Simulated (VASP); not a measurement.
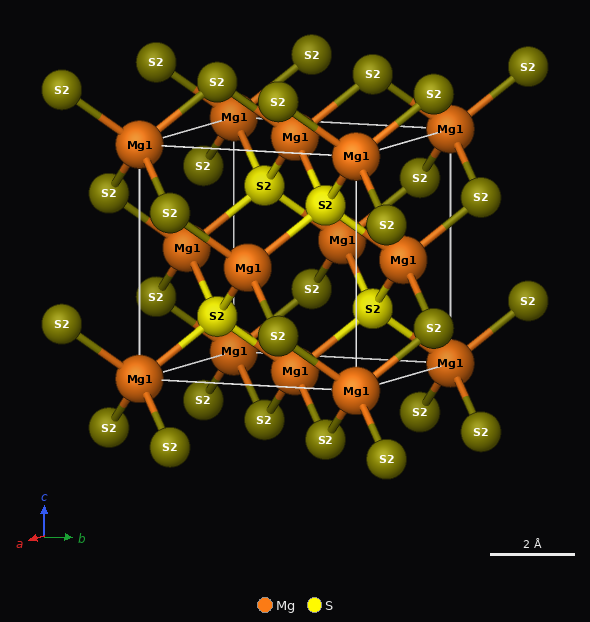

Fig. 1: The structure as given in the input (ball-and-stick view of the cell 4 times as large as that of the calculation, set on its symmetry axes, seen slightly off an axis; neighbours outside the cell are drawn fainter; atoms are numbered from 1 in the order of the input). Near neighbours in the crystal (not all of them lie inside the picture): Mg has 4 S at 2.46 Å; S has 4 Mg at 2.46 Å.

MgS: single-point calculation

MgS (2 atoms in the cell), computed with DFT, plane waves, PAW, settings varied from a r2SCAN run (VASP 6.6.1).

The structure was built on a prototype by a generator. The geometry comes from this level: r2SCAN (a point of a series of strains).

**INCAR**
```
ENCUT = 520.000000
SIGMA = 0.010000
EDIFF = 1.00e-07
ALGO = Normal
METAGGA = R2SCAN
IBRION = -1
ISIF = 2
ISMEAR = 0
NBANDS = 11
NSW = 0
LASPH = .TRUE.
LCHARG = .FALSE.
LWAVE = .FALSE.
LREAL = .FALSE.
PREC = High
NELM = 54
```

**KPOINTS**
```
KPOINTS created by Atomic Simulation Environment
0
Gamma
8 8 8
0 0 0
```

**POSCAR**
```
Mg S
 1.0000000000000000
     0.0000000000000000    2.8450312253000001    2.8450312253000001
     2.8450312253000001    0.0000000000000000    2.8450312253000001
     2.8450312253000001    2.8450312253000001    0.0000000000000000
 Mg  S
   1   1
Cartesian
  0.0000000000000000  0.0000000000000000  0.0000000000000000
  1.4225156126500000  1.4225156126500000  1.4225156126500000
```

Machine: 1 CPU thread, shared host.

Launched with:
```bash
mpirun -np 1 vasp_std
```

**OSZICAR**
```
N       E                     dE             d eps       ncg     rms          rms(c)
DAV:   1     0.153030208335E+02    0.15303E+02   -0.35321E+03   662   0.595E+02
DAV:   2    -0.154050090362E+02   -0.30708E+02   -0.29499E+02   773   0.101E+02
DAV:   3    -0.172267365667E+02   -0.18217E+01   -0.18187E+01   809   0.264E+01
DAV:   4    -0.172406563152E+02   -0.13920E-01   -0.13919E-01   741   0.273E+00
DAV:   5    -0.172408302790E+02   -0.17396E-03   -0.17396E-03   812   0.301E-01    0.418E+00
DAV:   6    -0.154247977003E+02    0.18160E+01   -0.12724E+00   680   0.554E+00    0.419E+00
DAV:   7    -0.154333910906E+02   -0.85934E-02   -0.26329E-01   728   0.232E+00    0.264E+00
DAV:   8    -0.154464270000E+02   -0.13036E-01   -0.11367E-02   689   0.791E-01    0.121E-01
DAV:   9    -0.154467130133E+02   -0.28601E-03   -0.22412E-04   878   0.943E-02    0.113E-01
DAV:  10    -0.154469590992E+02   -0.24609E-03   -0.24887E-04   674   0.136E-01    0.418E-02
DAV:  11    -0.154469610134E+02   -0.19141E-05   -0.15579E-06   819   0.885E-03    0.499E-03
DAV:  12    -0.154469604263E+02    0.58706E-06   -0.87659E-08   738   0.238E-03    0.105E-03
DAV:  13    -0.154469603078E+02    0.11853E-06   -0.15515E-08   547   0.802E-04    0.646E-04
DAV:  14    -0.154469602999E+02    0.78448E-08   -0.15382E-09   379   0.302E-04
   1 F= -.15446960E+02 E0= -.15446960E+02  d E =-.234610E-25
```

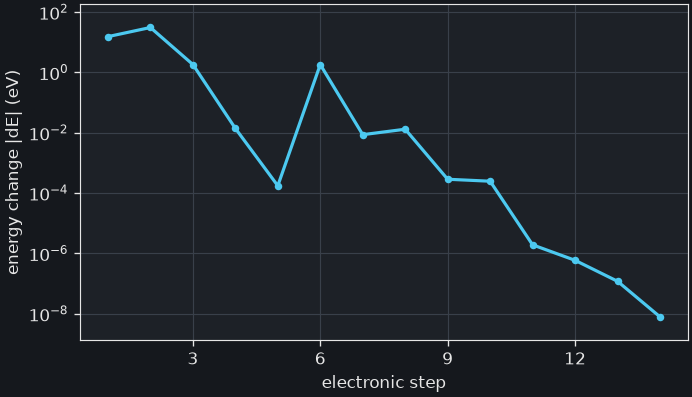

Fig. 2: Convergence of the self-consistent field: energy change |dE| against the electronic step. It takes 14 electronic steps. The density is held fixed in the first few steps, and dE rises again when its update begins.

**Parts of OUTCAR**
```
k-points           NKPTS =     29   k-points in BZ     NKDIM =     29   number of bands    NBANDS=     11

   NELECT =       8.0000    total number of electrons

   dimension x,y,z NGX =    30 NGY =   30 NGZ =   30
   dimension x,y,z NGXF=    40 NGYF=   40 NGZF=   40

  energy-cutoff  :      520.00
  volume of cell :       46.06
      direct lattice vectors                 reciprocal lattice vectors
     0.000000000  2.845031225  2.845031225    -0.175744996  0.175744996  0.175744996
     2.845031225  0.000000000  2.845031225     0.175744996 -0.175744996  0.175744996
     2.845031225  2.845031225  0.000000000     0.175744996  0.175744996 -0.175744996

 k-points in reciprocal lattice and weights: KPOINTS created by Atomic Simulation Env
   0.00000000  0.00000000  0.00000000       0.002
   0.12500000  0.00000000  0.00000000       0.016
   0.25000000  0.00000000  0.00000000       0.016
   0.37500000  0.00000000  0.00000000       0.016
   0.50000000  0.00000000  0.00000000       0.008
   0.12500000  0.12500000  0.00000000       0.012
   0.25000000  0.12500000  0.00000000       0.047
   0.37500000  0.12500000  0.00000000       0.047
   0.50000000  0.12500000  0.00000000       0.047
  -0.37500000  0.12500000  0.00000000       0.047
  -0.25000000  0.12500000  0.00000000       0.047
  -0.12500000  0.12500000  0.00000000       0.023
   0.25000000  0.25000000  0.00000000       0.012
   0.37500000  0.25000000  0.00000000       0.047
   0.50000000  0.25000000  0.00000000       0.047
  -0.37500000  0.25000000  0.00000000       0.047
  -0.25000000  0.25000000  0.00000000       0.023
   0.37500000  0.37500000  0.00000000       0.012
   0.50000000  0.37500000  0.00000000       0.047
  -0.37500000  0.37500000  0.00000000       0.023
   0.50000000  0.50000000  0.00000000       0.006
   0.37500000  0.25000000  0.12500000       0.047
   0.50000000  0.25000000  0.12500000       0.094
  -0.37500000  0.25000000  0.12500000       0.047
   0.50000000  0.37500000  0.12500000       0.047
  -0.37500000  0.37500000  0.12500000       0.094
  -0.25000000  0.37500000  0.12500000       0.047
  -0.37500000  0.50000000  0.12500000       0.023
  -0.25000000  0.50000000  0.25000000       0.012

 E-fermi :   0.7470

 k-point     1 :       0.0000    0.0000    0.0000
  band No.  band energies     occupation
      1     -11.0118      2.00000
      2       0.6772      2.00000
      3       0.6772      2.00000
      4       0.6772      2.00000
      5       4.7274      0.00000
      6       9.2319      0.00000
      7       9.2319      0.00000
      8       9.2319      0.00000
      9      12.1008      0.00000
     10      12.1008      0.00000
     11      15.2514      0.00000

 k-point     2 :       0.1250    0.0000    0.0000
  band No.  band energies     occupation
      1     -10.9248      2.00000
      2       0.0279      2.00000
      3       0.6244      2.00000
      4       0.6244      2.00000
      5       5.3664      0.00000
      6       9.0473      0.00000
      7       9.4134      0.00000
      8       9.4134      0.00000
      9      11.6407      0.00000
     10      11.6407      0.00000
     11      14.5152      0.00000

 k-point     3 :       0.2500    0.0000    0.0000
  band No.  band energies     occupation
      1     -10.7002      2.00000
      2      -1.1343      2.00000
      3       0.5046      2.00000
      4       0.5046      2.00000
      5       6.2390      0.00000
      6       9.0766      0.00000
      7       9.4302      0.00000
      8       9.4302      0.00000
      9      11.7200      0.00000
     10      11.7200      0.00000
     11      13.6273      0.00000

 k-point     4 :       0.3750    0.0000    0.0000
  band No.  band energies     occupation
      1     -10.4505      2.00000
      2      -2.0661      2.00000
      3       0.3942      2.00000
      4       0.3942      2.00000
      5       6.4373      0.00000
      6       9.0462      0.00000
      7       9.0463      0.00000
      8       9.6315      0.00000
      9      13.0668      0.00000
     10      13.0669      0.00000
     11      13.6686      0.00000

 k-point     5 :       0.5000    0.0000    0.0000
  band No.  band energies     occupation
      1     -10.3379      2.00000
      2      -2.4201      2.00000
      3       0.3509      2.00000
      4       0.3509      2.00000
      5       6.4116      0.00000
      6       8.8672      0.00000
      7       8.8672      0.00000
      8       9.8670      0.00000
      9      14.3813      0.00000
     10      14.4910      0.00000
     11      14.4910      0.00000

 k-point     6 :       0.1250    0.1250    0.0000
  band No.  band energies     occupation
      1     -10.8959      2.00000
      2       0.0360      2.00000
      3       0.4983      2.00000
      4       0.4983      2.00000
      5       5.5790      0.00000
      6       8.6899      0.00000
      7       9.6680      0.00000
      8       9.6680      0.00000
      9      10.6624      0.00000
     10      12.3717      0.00000
     11      15.8280      0.00000

 k-point     7 :       0.2500    0.1250    0.0000
  band No.  band energies     occupation
      1     -10.7169      2.00000
      2      -0.8298      2.00000
      3       0.3334      2.00000
      4       0.3738      2.00000
      5       6.3774      0.00000
      6       8.4341      0.00000
      7       9.3698      0.00000
      8       9.9695      0.00000
      9      10.8114      0.00000
     10      12.5677      0.00000
     11      14.8459      0.00000

 k-point     8 :       0.3750    0.1250    0.0000
  band No.  band energies     occupation
      1     -10.4725      2.00000
      2      -1.7536      2.00000
      3       0.1745      2.00000
      4       0.2271      2.00000
      5       6.7873      0.00000
      6       8.3985      0.00000
      7       9.3066      0.00000
      8       9.6942      0.00000
      9      12.1035      0.00000
     10      13.6425      0.00000
     11      14.4319      0.00000

 k-point     9 :       0.5000    0.1250    0.0000
  band No.  band energies     occupation
      1     -10.3087      2.00000
      2      -2.2621      2.00000
      3      -0.0191      2.00000
      4       0.2312      2.00000
      5       6.8806      0.00000
      6       8.0791      0.00000
      7       9.3292      0.00000
      8      10.1905      0.00000
      9      13.2555      0.00000
     10      14.5333      0.00000
     11      15.2457      0.00000

 k-point    10 :      -0.3750    0.1250    0.0000
  band No.  band energies     occupation
      1     -10.3462      2.00000
      2      -2.1485      2.00000
      3      -0.0971      2.00000
      4       0.3415      2.00000
      5       6.9861      0.00000
      6       8.1773      0.00000
      7       9.2568      0.00000
      8      10.0451      0.00000
      9      12.7201      0.00000
     10      14.2278      0.00000
     11      15.1306      0.00000

 k-point    11 :      -0.2500    0.1250    0.0000
  band No.  band energies     occupation
      1     -10.5556      2.00000
      2      -1.4742      2.00000
      3      -0.0011      2.00000
      4       0.5035      2.00000
      5       6.8956      0.00000
      6       8.6668      0.00000
      7       9.2106      0.00000
      8       9.5350      0.00000
      9      11.1202      0.00000
     10      13.4620      0.00000
     11      14.5613      0.00000

 k-point    12 :      -0.1250    0.1250    0.0000
  band No.  band energies     occupation
      1     -10.7915      2.00000
      2      -0.5777      2.00000
      3       0.2889      2.00000
      4       0.6256      2.00000
      5       6.1245      0.00000
      6       8.7803      0.00000
      7       9.4978      0.00000
      8       9.6339      0.00000
      9      10.7267      0.00000
     10      12.1570      0.00000
     11      15.0256      0.00000

 k-point    13 :       0.2500    0.2500    0.0000
  band No.  band energies     occupation
      1     -10.5976      2.00000
      2      -1.0184      2.00000
      3       0.1118      2.00000
      4       0.1118      2.00000
      5       6.3490      0.00000
      6       7.8074      0.00000
      7       9.6982      0.00000
      8      10.8179      0.00000
      9      10.8179      0.00000
     10      13.1653      0.00000
     11      16.9872      0.00000

 k-point    14 :       0.3750    0.2500    0.0000
  band No.  band energies     occupation
      1     -10.3992      2.00000
      2      -1.5693      2.00000
      3      -0.1753      2.00000
      4      -0.0320      2.00000
      5       6.2475      0.00000
      6       7.7738      0.00000
      7       9.7043      0.00000
      8      11.0171      0.00000
      9      12.1539      0.00000
     10      14.1125      0.00000
     11      16.1405      0.00000

 k-point    15 :       0.5000    0.2500    0.0000
  band No.  band energies     occupation
      1     -10.2345      2.00000
      2      -1.9314      2.00000
      3      -0.6192      2.00000
      4      -0.0315      2.00000
      5       6.3844      0.00000
      6       8.2523      0.00000
      7       9.8501      0.00000
      8      10.5942      0.00000
      9      13.0877      0.00000
     10      14.7062      0.00000
     11      15.9781      0.00000

 k-point    16 :      -0.3750    0.2500    0.0000
  band No.  band energies     occupation
      1     -10.2150      2.00000
      2      -1.9159      2.00000
      3      -0.9154      2.00000
      4       0.1121      2.00000
      5       6.8394      0.00000
      6       8.4140      0.00000
      7      10.1031      0.00000
      8      10.2219      0.00000
      9      12.7819      0.00000
     10      13.0043      0.00000
     11      16.3578      0.00000

 k-point    17 :      -0.2500    0.2500    0.0000
  band No.  band energies     occupation
      1     -10.3545      2.00000
      2      -1.7046      2.00000
      3      -0.6989      2.00000
      4       0.3322      2.00000
      5       7.6312      0.00000
      6       8.0662      0.00000
      7       9.2710      0.00000
      8       9.9693      0.00000
      9      11.3379      0.00000
     10      14.7531      0.00000
     11      15.7290      0.00000

 k-point    18 :       0.3750    0.3750    0.0000
  band No.  band energies     occupation
      1     -10.2676      2.00000
      2      -1.8075      2.00000
      3      -0.2260      2.00000
      4      -0.2260      2.00000
      5       5.4727      0.00000
      6       7.1616      0.00000
      7      11.3377      0.00000
      8      12.4151      0.00000
      9      12.4151      0.00000
     10      14.3694      0.00000
     11      16.7289      0.00000

 k-point    19 :       0.5000    0.3750    0.0000
  band No.  band energies     occupation
      1     -10.1544      2.00000
      2      -1.9580      2.00000
      3      -0.5884      2.00000
      4      -0.2650      2.00000
      5       5.4478      0.00000
      6       7.3510      0.00000
      7      11.4973      0.00000
      8      12.3774      0.00000
      9      13.3549      0.00000
     10      15.0165      0.00000
     11      15.8115      0.00000

 k-point    20 :      -0.3750    0.3750    0.0000
  band No.  band energies     occupation
      1     -10.1328      2.00000
      2      -1.7619      2.00000
      3      -1.1818      2.00000
      4      -0.1337      2.00000
      5       5.9854      0.00000
      6       8.2451      0.00000
      7      10.9507      0.00000
      8      11.4758      0.00000
      9      12.4200      0.00000
     10      13.5142      0.00000
     11      17.0320      0.00000

 k-point    21 :       0.5000    0.5000    0.0000
  band No.  band energies     occupation
      1     -10.1194      2.00000
      2      -2.0986      2.00000
      3      -0.3549      2.00000
      4      -0.3549      2.00000
      5       5.0060      0.00000
      6       6.9148      0.00000
      7      12.6591      0.00000
      8      13.8229      0.00000
      9      13.8229      0.00000
     10      15.2396      0.00000
     11      15.2411      0.00000

 k-point    22 :       0.3750    0.2500    0.1250
  band No.  band energies     occupation
      1     -10.5267      2.00000
      2      -1.3378      2.00000
      3      -0.1553      2.00000
      4       0.3046      2.00000
      5       6.9213      0.00000
      6       8.2410      0.00000
      7       8.8479      0.00000
      8      10.5140      0.00000
      9      11.0387      0.00000
     10      13.7465      0.00000
     11      15.8214      0.00000

 k-point    23 :       0.5000    0.2500    0.1250
  band No.  band energies     occupation
      1     -10.3197      2.00000
      2      -1.8447      2.00000
      3      -0.4968      2.00000
      4       0.1304      2.00000
      5       7.1764      0.00000
      6       8.0466      0.00000
      7       9.1990      0.00000
      8      10.3370      0.00000
      9      12.2276      0.00000
     10      14.9679      0.00000
     11      15.4111      0.00000

 k-point    24 :      -0.3750    0.2500    0.1250
  band No.  band energies     occupation
      1     -10.2281      2.00000
      2      -2.0637      2.00000
      3      -0.5972      2.00000
      4       0.0360      2.00000
      5       7.2435      0.00000
      6       7.7639      0.00000
      7      10.0627      0.00000
      8      10.1292      0.00000
      9      12.8014      0.00000
     10      14.2552      0.00000
     11      15.5787      0.00000

 k-point    25 :       0.5000    0.3750    0.1250
  band No.  band energies     occupation
      1     -10.2408      2.00000
      2      -1.7923      2.00000
      3      -0.5348      2.00000
      4      -0.2276      2.00000
      5       6.1240      0.00000
      6       7.8296      0.00000
      7       9.8403      0.00000
      8      11.8866      0.00000
      9      12.5561      0.00000
     10      15.2452      0.00000
     11      15.7043      0.00000

 k-point    26 :      -0.3750    0.3750    0.1250
  band No.  band energies     occupation
      1     -10.1477      2.00000
      2      -1.7670      2.00000
      3      -1.0101      2.00000
      4      -0.3119      2.00000
      5       6.4356      0.00000
      6       8.4593      0.00000
      7       9.7716      0.00000
      8      11.0387      0.00000
      9      12.9765      0.00000
     10      14.6698      0.00000
     11      15.7425      0.00000

 k-point    27 :      -0.2500    0.3750    0.1250
  band No.  band energies     occupation
      1     -10.1822      2.00000
      2      -1.7031      2.00000
      3      -1.1238      2.00000
      4      -0.1318      2.00000
      5       6.9219      0.00000
      6       8.5541      0.00000
      7       9.4218      0.00000
      8      10.7364      0.00000
      9      12.7168      0.00000
     10      13.4978      0.00000
     11      17.2149      0.00000

 k-point    28 :      -0.3750    0.5000    0.1250
  band No.  band energies     occupation
      1     -10.1153      2.00000
      2      -1.9173      2.00000
      3      -0.6733      2.00000
      4      -0.4990      2.00000
      5       5.6819      0.00000
      6       7.6279      0.00000
      7      11.4361      0.00000
      8      11.5402      0.00000
      9      13.9797      0.00000
     10      15.2178      0.00000
     11      15.3905      0.00000

 k-point    29 :      -0.2500    0.5000    0.2500
  band No.  band energies     occupation
      1     -10.1112      2.00000
      2      -1.5668      2.00000
      3      -1.1499      2.00000
      4      -0.6293      2.00000
      5       6.6556      0.00000
      6       9.2839      0.00000
      7       9.4546      0.00000
      8       9.8442      0.00000
      9      14.1792      0.00000
     10      15.2216      0.00000
     11      15.3176      0.00000

  Total       -0.3279771     -0.3279771     -0.3279771      0.0000000      0.0000000      0.0000000
  in kB      -11.4094063    -11.4094063    -11.4094063      0.0000000      0.0000000      0.0000000
  external PRESSURE =     -11.4094063 kB  Pullay stress =       0.0000000 kB

 POSITION                                       TOTAL-FORCE (eV/Angst)
 -----------------------------------------------------------------------------------
      0.00000      0.00000      0.00000         0.000000     -0.000000     -0.000000
      1.42252      1.42252      1.42252        -0.000000      0.000000      0.000000
 -----------------------------------------------------------------------------------
    total drift:                                0.000016      0.000016      0.000016

  FREE ENERGIE OF THE ION-ELECTRON SYSTEM (eV)
  ---------------------------------------------------
  free  energy   TOTEN  =       -15.4469602999 eV

  energy  without entropy=      -15.4469602999  energy(sigma->0) =      -15.44696030
```

**Key numbers**

```csv
quantity,value
outcome,converged
space group (tolerance 0.01 Å),F-43m (216)
electrons treated,8
free energy,−15.4470 eV
Fermi energy,0.747 eV
band gap,4.05 eV
pressure,−1.14 GPa
largest force (length of the vector),under 0.001 eV/Å
wall time,56 s
peak memory,0.13 GiB
```

**Notes**

Settings chosen away from the usual ones: PREC = High; NELM = 54.

Hardware used: one MPI rank of Intel Xeon Platinum 8488C. The machine was shared with other jobs.
